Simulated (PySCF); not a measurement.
Atomic calculation, with input and output: Au⁺

- system: Au⁺, configuration 1s2 2s2 2p6 3s2 3p6 3d10 4s2 4p6 4d10 4f14 5s2 5p6 5d9 6p1, multiplicity 3.
- method: unrestricted HF, def2-QZVPPD with ECP60, scalar-relativistic core potential (PySCF)

Input:
```python
from pyscf import gto, scf, dft, mp, cc
import basis_set_exchange as bse
txt = bse.get_basis("def2-QZVPPD", elements=["Au"], fmt="nwchem", header=False)
cut = txt.index("\nECP")
mol = gto.M(atom="Au 0 0 0", charge=1, spin=2, symmetry="D2h",
            basis=gto.basis.parse(txt[:cut]),
            ecp={"Au": gto.basis.parse_ecp(txt[cut:])})
mf = scf.UHF(mol)
mf.irrep_nelec = {'Ag': (3, 2), 'B1g': (1, 1), 'B2g': (1, 1), 'B3g': (1, 1), 'B1u': (2, 1), 'B2u': (1, 1), 'B3u': (1, 1)}
mf.kernel()
```

The script is an equivalent of what the driver set up; the driver started from orbitals of its own, so the log can be shorter than this script's would be, and it computed the properties (radii, ⟨L²⟩, response) afterwards. It held the occupations shell by shell, which the script's counts by irreducible representation don't always enforce.

Hardware: 1 CPU thread, shared host.

The run was one of a batch that the task file lists, launched with:
```bash
OMP_NUM_THREADS=1 python <driver script> TASK.json OUT
```

Output (extracts):
```
damping factor = 0
level_shift factor = 0
DIIS = <class 'pyscf.scf.diis.CDIIS'>
diis_start_cycle = 1
diis_space = 10
diis_damp = 0
SCF conv_tol = 1e-09
SCF conv_tol_grad = None
number electrons alpha = 10  beta = 8
cycle= 1 E= -134.198891782984  delta_E= -0.00601  |g|= 0.0304  |ddm|= 0.0472
cycle= 2 E= -134.199527303683  delta_E= -0.000636  |g|= 0.0111  |ddm|= 0.0242
cycle= 3 E= -134.19979050846  delta_E= -0.000263  |g|= 0.00566  |ddm|= 0.0223
cycle= 4 E= -134.199906351265  delta_E= -0.000116  |g|= 0.00138  |ddm|= 0.0245
cycle= 5 E= -134.199911713816  delta_E= -5.36e-06  |g|= 0.000317  |ddm|= 0.00596
cycle= 6 E= -134.199911804827  delta_E= -9.1e-08  |g|= 5.72e-05  |ddm|= 0.000697
cycle= 7 E= -134.199911810217  delta_E= -5.39e-09  |g|= 9.01e-06  |ddm|= 0.000199
cycle= 8 E= -134.199911810414  delta_E= -1.97e-10  |g|= 1.62e-06  |ddm|= 5.18e-05
converged SCF energy = -134.199911810414  <S^2> = 2.0021879  2S+1 = 3.0014582
```

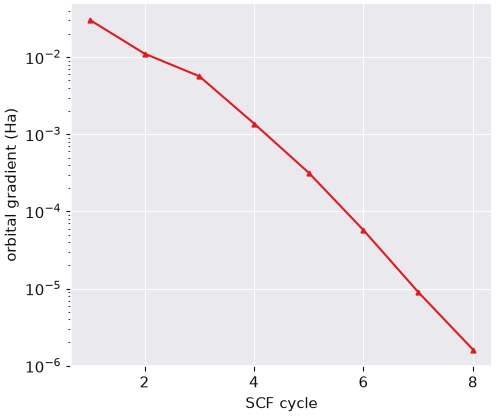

Convergence: orbital gradient against the SCF cycle. The residual falls at every step. It goes from 0.030 to 1.6×10⁻⁶ in 8 steps.

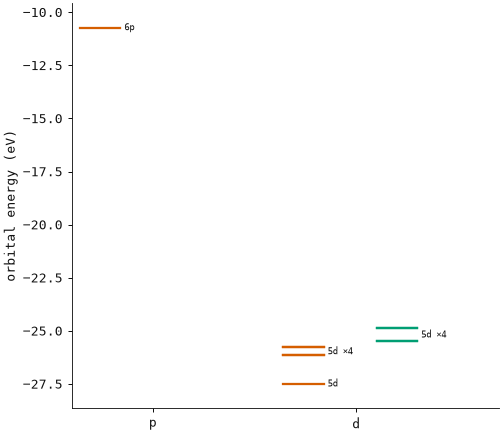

Orbital energies of the mean field, from the top down to −27.5 eV, by angular momentum, α spin at the left of each column and β at the right; ×n counts the orbitals under one label. Empty levels that the record names by l alone aren't drawn. The highest filled orbital is 6p α at −10.7 eV, the lowest empty one s α at −10.9 eV.

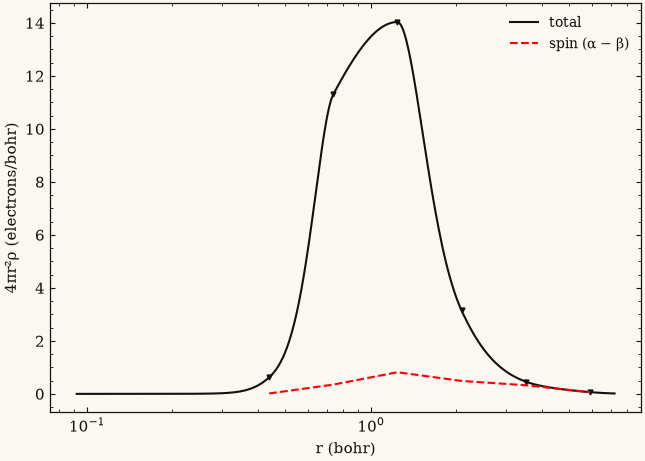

Spherically averaged radial density 4πr²ρ of the mean field (valence electrons alone, under a core potential) and its spin part; markers are the stored points, which are sparse, and the line is a monotone interpolation between them. The largest stored value is 14.0 electrons/bohr at r = 1.2 bohr. Root-mean-square radii of the shells: 5s 1.01, 5p 1.16, 5d 1.63, 6p 3.86 bohr.

Key numbers:

| quantity | value |
| --- | --- |
| outcome | converged |
| total energy (valence electrons, under a core potential) | −134.199912 hartree |
| ⟨S²⟩ | 2.002 |
| ⟨L²⟩ | 8.08 |
| SCF iterations | 8 |
| CPU time | 18 s (integrals apart) |

Notes:

The driver held the occupations shell by shell, and empty s levels lie below the filled 6p. This is not the ground configuration of the species. ⟨L²⟩ departs from that of the intended term, so the determinant mixes terms. To bear in mind: unstable response matrix: no polarizability.
